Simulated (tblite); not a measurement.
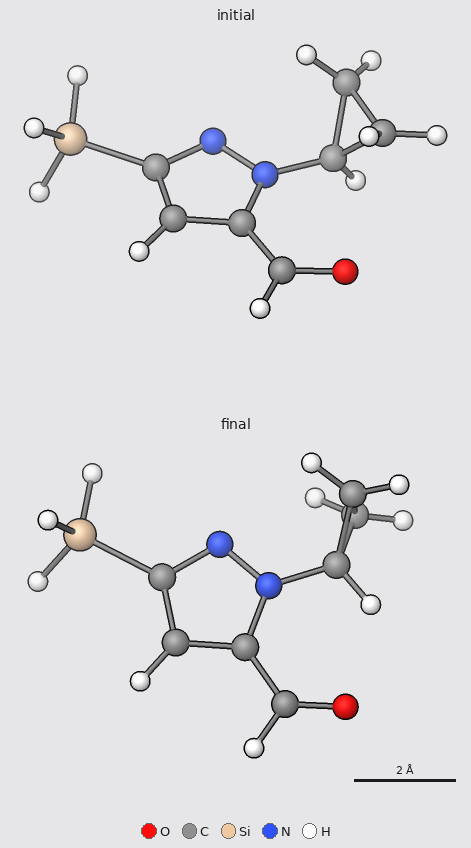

The structure of C$_{7}$H$_{10}$N$_{2}$OSi before (top) and after (bottom) a relaxation, at one scale.

The picture is a ball-and-stick view, seen at a tilt.

All numbers below come from tblite, GFN2-xTB geometry optimisation, gas phase. 

**What changed between the two?**

The atom that moves furthest after the best rigid fit is an H atom (2.15 Å). Largest moves by element: H 2.15 Å, C 1.13 Å, O 0.63 Å, N 0.60 Å, Si 0.45 Å. Some distances before and after: C–O 1.267 → 1.211 Å, C–H 1.122 → 1.081 Å, C–C 1.541 → 1.502 Å, C–Si 1.838 → 1.876 Å. Among the angles between lasting bonds that change: C–C–H 123.0° → 112.2°, O–C–H 114.3° → 120.8°, N–C–C 111.5° → 118.0°. Among other motions, torsion angles change about C–N by about 85°, C–Si by about 25°. Over 162 geometry steps the energy falls by 0.774 eV. Cost: 1.3 s on 1 thread of Arm Neoverse V2, on a shared host.
